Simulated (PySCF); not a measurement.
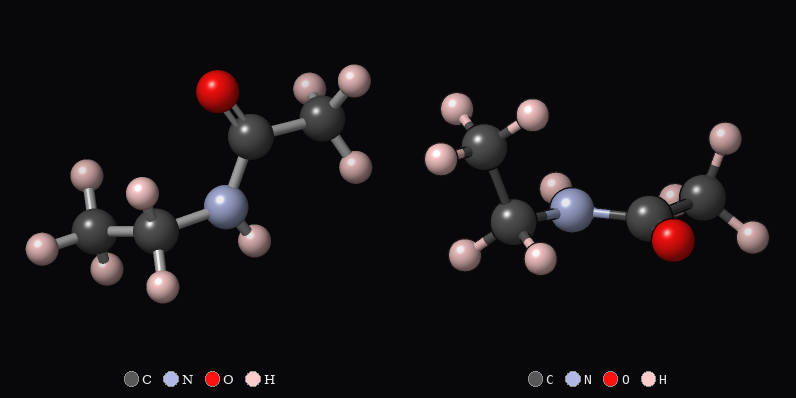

The same structure drawn twice, from different directions.

The geometry was computed by an optimisation with PBE0-D3(BJ)/def2-SVP. No frequency run is at hand to confirm it as a minimum.

**Give the formula.**

C₄H₉NO, 15 atoms: 4 carbon, 9 hydrogen, 1 nitrogen and 1 oxygen.

**Name functional groups in it.**

Among them: amide.

The parts below concern this one geometry. Atoms keep their numbers from picture to picture.

### Geometry

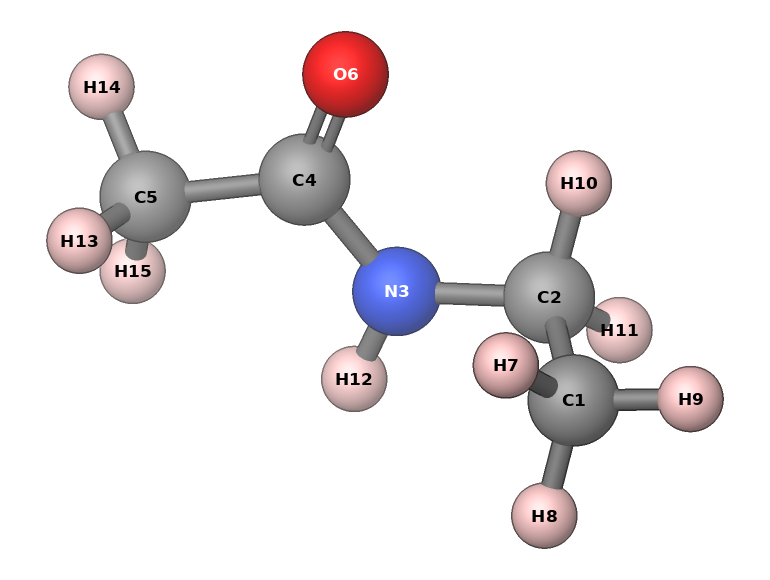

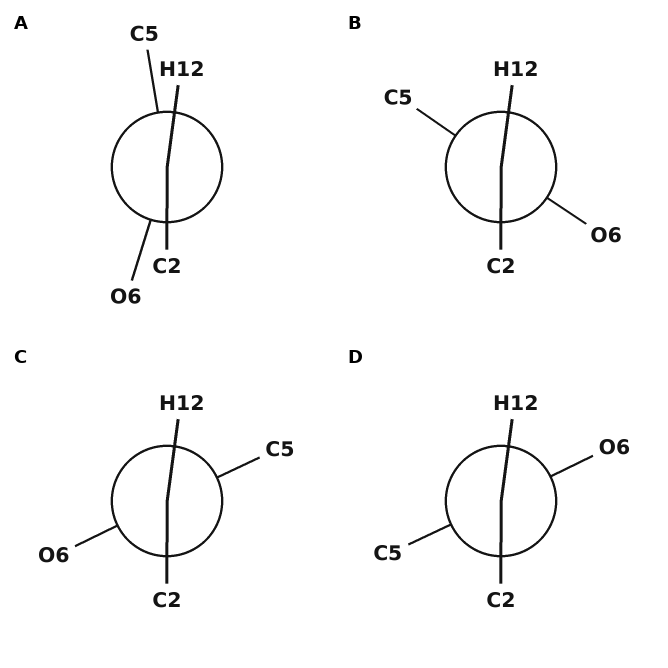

Atoms fade into the background with distance from the viewer. Bonds that would overlap in a projection are set slightly apart. No frequency run is at hand to confirm it as a minimum.

**Which Newman projection shows the view along N3–C4, with N3 in front?**

A. The torsion angle C2–N3–C4–O6 is 4°, synperiplanar (eclipsed).

### Spin–spin coupling

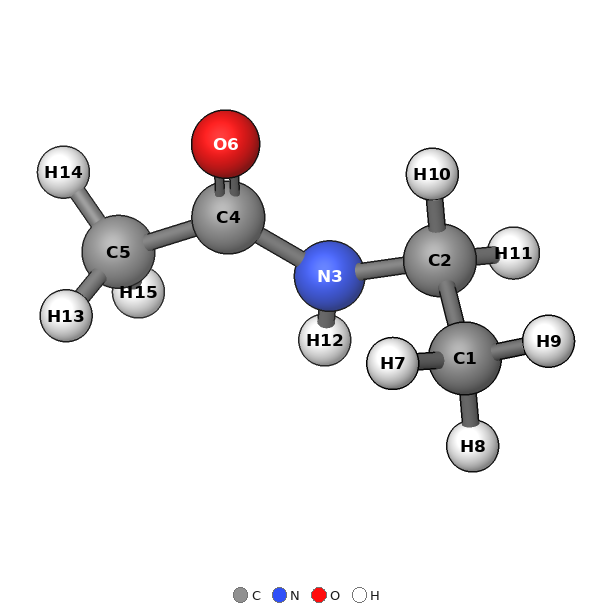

No frequency run is at hand to confirm it as a minimum. Method: B3LYP/6-31G* indirect spin-spin coupling, non-relativistic, gas phase (PySCF 2.14.0). Isotopes: 13C, 1H, 15N, 17O.

Give the spin–spin coupling constants of these pairs, with the number of bonds between them: C2/N3, N3/C4, N3/H12, N3/C5, N3/H10, N3/O6, N3/H8, N3/H14, N3/H7, N3/H9, N3/H13.

```csv
pair,bonds apart,J (Hz)
"C2, N3",1,−18.0
"N3, C4",1,−20.4
"N3, H12",1,−86.1
"N3, C5",2,−9.0
"N3, H10",2,1.0
"N3, O6",2,0.6
"N3, H8",3,−0.9
"N3, H14",3,−1.7
"N3, H7",3,−0.8
"N3, H9",3,−4.9
"N3, H13",3,−0.5
```

### Dipole moment

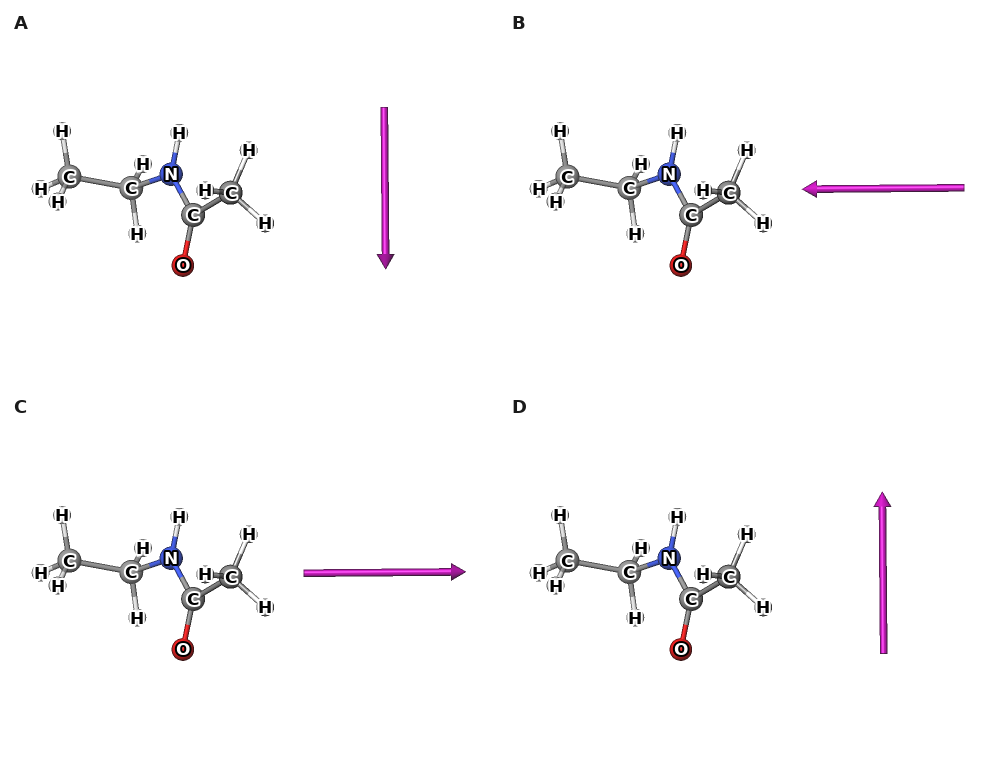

The same molecule four times, each with an arrow. No frequency run is at hand to confirm it as a minimum. Method: B3LYP/cc-pVTZ, gas phase (PySCF 2.14.0).

**Which arrow points along the dipole moment, from the negative to the positive end?**

D. The dipole moment is 3.62 D.

### Quadrupole coupling

No frequency run is at hand to confirm it as a minimum. Electric field gradients from the ground-state density, BHandHLYP/pcJ-1 (PySCF 2.14.0), non-relativistic apart from any core potentials.

Give the largest field-gradient component, the quadrupole coupling constant and the asymmetry for 14N at N3 (Q = 20.44 mb), 17O at O6 (Q = −25.6 mb).

| atom | V_zz (a.u.) | e²qQ/h (MHz) | η |
| --- | --- | --- | --- |
| N3 | −1.022 | −4.91 | 0.04 |
| O6 | −1.646 | 9.90 | 0.04 |

Wall time of the runs with 15 atoms in the input: B3LYP/6-31G* indirect spin-spin coupling, 13 s; BHandHLYP/pcJ-1 indirect spin-spin coupling, 55 s; B3LYP/cc-pVTZ indirect spin-spin coupling, 66 s; PBE0-D3(BJ)/def2-SVP geometry optimisation, 72 s. They ran on one thread (processor not recorded). This isn't a like-for-like benchmark.
